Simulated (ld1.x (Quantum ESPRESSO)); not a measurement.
**Cd: pseudopotential generation**

Cadmium (Cd, Z = 48), core [Kr], reference valence 4d10 5s0.5 5p0 (an ion of charge +1.5), valence charge 12. Level asked for: ultrasoft potential, PBE, fully relativistic, made with ld1.x (Quantum ESPRESSO) 7.5.

Input:
```
 &input
   title='Cd', zed=48., rel=2, dft='PBE', iswitch=3,
   config='[Kr] 4d10 5s0.5 5p0', rel_dist='average',
   nld=5, rlderiv=3.10, eminld=-4.0, emaxld=5.0, deld=0.02
 /
 &inputp
   pseudotype=3, tm=.true., lloc=-1, rcloc=2.70,
   nlcc=.true., rcore=0.35,
   which_augfun='PSQ', rmatch_augfun=0.40,
   file_pseudopw='Cd.UPF', file_wfcaegen='ae.wfc', file_wfcncgen='nc.wfc', file_beta='beta', file_chi='chi', file_wfcusgen='us.wfc'
 /
6
5S  1  0   0.50   0.00  1.85  2.25  0.0
5S  1  0   0.00   0.65  1.85  2.25  0.0
5P  2  1   0.00   0.00  2.45  2.85  0.0
5P  2  1   0.00  -0.20  2.45  2.85  0.0
4D  3  2  10.00   0.00  0.45  0.45  0.0
4D  3  2   0.00  -1.20  0.45  0.45  0.0
 &test
   configts(1)='4d10 5s0.5 5p0'
 /
```

Launched with:
```bash
ld1.x < Cd.in > Cd.out
```

The program's output:
```
     Program LD1 v.7.5
     --------------------------- All-electron run ----------------------------

     Cd
     dirac relativistic calculation

     atomic number is 48.00
     dft =PBE   lsd =0 sic =0 latt =0  beta=0.20 tr2=1.0E-14
     Exchange-correlation= PBE
                           (   1   4   3   4   0   0   0)
     mesh =1239 r(mesh) =  99.86297 a.u. xmin = -7.00 dx = 0.01250
     1 Ry =  13.60569312 eV, c = 137.03599908

     n l j   nl                  e(Ry)          e(Ha)          e(eV)
     Spin orbit split results
     1 0 0.5 1S 1( 2.00)     -1949.4305      -974.7153    -26523.3536
     2 0 0.5 2S 1( 2.00)      -290.1860      -145.0930     -3948.1820
     2 1 0.5 2P 1( 2.00)      -270.2086      -135.1043     -3676.3759
     2 1 1.5 2P 1( 4.00)      -256.0625      -128.0313     -3483.9083
     3 0 0.5 3S 1( 2.00)       -54.9042       -27.4521      -747.0097
     3 1 0.5 3P 1( 2.00)       -46.8999       -23.4500      -638.1057
     3 1 1.5 3P 1( 4.00)       -44.3737       -22.1868      -603.7344
     4 0 0.5 4S 1( 2.00)        -8.7892        -4.3946      -119.5826
     4 1 0.5 4P 1( 2.00)        -6.2254        -3.1127       -84.7012
     4 1 1.5 4P 1( 4.00)        -5.7980        -2.8990       -78.8860
     3 2 1.5 3D 1( 4.00)       -30.2133       -15.1066      -411.0727
     3 2 2.5 3D 1( 6.00)       -29.7000       -14.8500      -404.0890
     4 2 1.5 4D 1( 4.00)        -1.8945        -0.9472       -25.7755
     4 2 2.5 4D 1( 6.00)        -1.8423        -0.9211       -25.0651
     5 0 0.5 5S 1( 0.50)        -1.2566        -0.6283       -17.0973
     5 1 0.5 5P 1( 0.00)        -0.8218        -0.4109       -11.1814
     5 1 1.5 5P 1( 0.00)        -0.7922        -0.3961       -10.7782
     Averaged results
     1 0     1S 1( 2.00)     -1949.4305      -974.7153    -26523.3536
     2 0     2S 1( 2.00)      -290.1860      -145.0930     -3948.1820
     2 1     2P 1( 6.00)      -260.7779      -130.3890     -3548.0642
     3 0     3S 1( 2.00)       -54.9042       -27.4521      -747.0097
     3 1     3P 1( 6.00)       -45.2157       -22.6079      -615.1915
     4 0     4S 1( 2.00)        -8.7892        -4.3946      -119.5826
     4 1     4P 1( 6.00)        -5.9405        -2.9702       -80.8244
     3 2     3D 1(10.00)       -29.9053       -14.9527      -406.8825
     4 2     4D 1(10.00)        -1.8631        -0.9316       -25.3493
     5 0     5S 1( 0.50)        -1.2566        -0.6283       -17.0973
     5 1     5P 1( 0.00)        -0.8021        -0.4010       -10.9126

     final scf error:  6.2E-15 reached in  31 iterations

     Etot =  -11190.841968 Ry,   -5595.420984 Ha, -152259.161603 eV

     Ekin =   11735.218867 Ry,    5867.609434 Ha,  159665.786640 eV
     Encl =  -27105.651692 Ry,  -13552.825846 Ha, -368791.178815 eV
     Eh   =    4488.332598 Ry,    2244.166299 Ha,   61066.875957 eV
     Exc  =    -308.741741 Ry,    -154.370871 Ha,   -4200.645385 eV

     normalization and overlap integrals

     s(1S/1S) =  1.000000  <r> =   0.0304  <r2> =    0.0012  r(max) =   0.0196
     s(2S/2S) =  1.000000  <r> =   0.1313  <r2> =    0.0204  r(max) =   0.1112
     s(2P/2P) =  1.000000  <r> =   0.1112  <r2> =    0.0152  r(max) =   0.0866
     s(2P/2P) =  1.000000  <r> =   0.1164  <r2> =    0.0165  r(max) =   0.0899
     s(3S/3S) =  1.000000  <r> =   0.3580  <r2> =    0.1468  r(max) =   0.3259
     s(3P/3P) =  1.000000  <r> =   0.3494  <r2> =    0.1420  r(max) =   0.3100
     s(3P/3P) =  1.000000  <r> =   0.3604  <r2> =    0.1509  r(max) =   0.3218
     s(4S/4S) =  1.000000  <r> =   0.8795  <r2> =    0.8767  r(max) =   0.7916
     s(4P/4P) =  1.000000  <r> =   0.9394  <r2> =    1.0109  r(max) =   0.8322
     s(4P/4P) =  1.000000  <r> =   0.9703  <r2> =    1.0789  r(max) =   0.8533
     s(3D/3D) =  1.000000  <r> =   0.3327  <r2> =    0.1318  r(max) =   0.2635
     s(3D/3D) =  1.000000  <r> =   0.3362  <r2> =    0.1344  r(max) =   0.2668
     s(4D/4D) =  1.000000  <r> =   1.2519  <r2> =    1.8877  r(max) =   0.9790
     s(4D/4D) =  1.000000  <r> =   1.2696  <r2> =    1.9431  r(max) =   0.9913
     s(5S/5S) =  1.000000  <r> =   2.5577  <r2> =    7.4107  r(max) =   2.2063
     s(5P/5P) =  1.000000  <r> =   3.1426  <r2> =   11.2426  r(max) =   2.6613
     s(5P/5P) =  1.000000  <r> =   3.2396  <r2> =   11.9310  r(max) =   2.7630

     ------------------------ End of All-electron run ------------------------

     --------------------- Generating US pseudopotential ---------------------

      Generating local potential from pseudized AE potential:
      Matching radius rcloc =   2.7000

      Local pseudo, rcloc= 2.729 Estimated cut-off energy=     3.10 Ry

      Computing core charge for nlcc:

       r > 0.35 : true rho core
       r < 0.35 : rho core = a sin(br)/r    a= 215.17  b=   6.70

      Integrated core pseudo-charge :  26.65

     Fully relativistic calculation: |psi|^2

     Wfc 5S LC norm =  0.99993941 SC norm =  0.00005911 missing  0.00000149

     Wfc 5P LC norm =  0.99996096 SC norm =  0.00003876 missing  0.00000028

     Wfc 5P LC norm =  0.99996313 SC norm =  0.00003336 missing  0.00000351

     Wfc 4D LC norm =  0.99975213 SC norm =  0.00024786 missing  0.00000002

     Wfc 4D LC norm =  0.99975812 SC norm =  0.00024173 missing  0.00000015
      Wfc-us  5S rcutus= 2.234  Estimated cut-off energy=     8.97 Ry
      Wfc-us  5S rcutus= 2.234  Estimated cut-off energy=    12.47 Ry
      Wfc-us  5P rcutus= 2.869  Estimated cut-off energy=     9.24 Ry
      Wfc-us  5P rcutus= 2.869  Estimated cut-off energy=     9.18 Ry
      Wfc-us  5P rcutus= 2.869  Estimated cut-off energy=    10.63 Ry
      Wfc-us  5P rcutus= 2.869  Estimated cut-off energy=    10.38 Ry

      Wfc   4D  rcut= 0.451  Using Troullier-Martins method

      Wfc   4D  rcut= 0.451  Using Troullier-Martins method

      Wfc   4D  rcut= 0.451  Using Troullier-Martins method

      Wfc   4D  rcut= 0.451  Using Troullier-Martins method

     Q pseudized with Bessel functions
     Expected ecutrho=    2457.7100 due to l1=  1   l2=  2

       Warning: n=3, l=2 expected 0 nodes, found 2
       Setting wfc to zero for this iteration
       (This warning will only be printed once per wavefunction)

       Zero norm: self consistency problem; state:  1 (l=  2, j=1.5)
       Zero norm: self consistency problem; state:  2 (l=  2, j=2.5)

 %%%%%%%%%%%%%%%%%%%%%%%%%%%%%%%%%%%%%%%%%%%%%%%%%%%%%%%%%%%%%%%%%%%%%%%%%%%%%%
     Error in routine chargeps (1):
     negative rho
 %%%%%%%%%%%%%%%%%%%%%%%%%%%%%%%%%%%%%%%%%%%%%%%%%%%%%%%%%%%%%%%%%%%%%%%%%%%%%%

     stopping ...
```

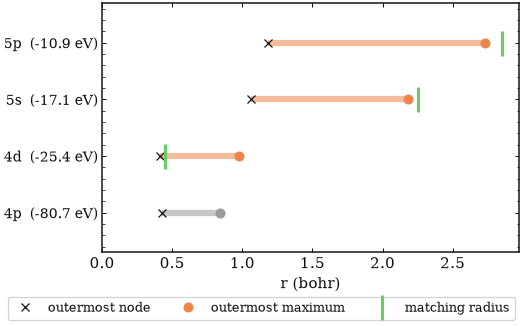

Outer shells of the all-electron reference atom: each bar runs from the outermost node (or the nucleus) to the outermost maximum of u(r); the tick is the radius chosen for the pseudo-wave. Shells without a tick have no pseudo-wave of their own. Levels, nodes and maxima are from ld1.x, scalar-relativistic.

- Radii against the shells: 4d: 0.45 bohr, between node and maximum; 5s: 2.25 bohr, outside the maximum; 5p: 2.85 bohr, outside the maximum.

What the run reported:

- outcome: ended with an error
- hardware: 1 CPU thread, shared host
- wall time: 1.2 s

Diagnosis:

The generator stopped with the message “chargeps: negative rho”. In words: the spherical valence density built from the smooth waves and the augmentation charge turned negative at some radius.
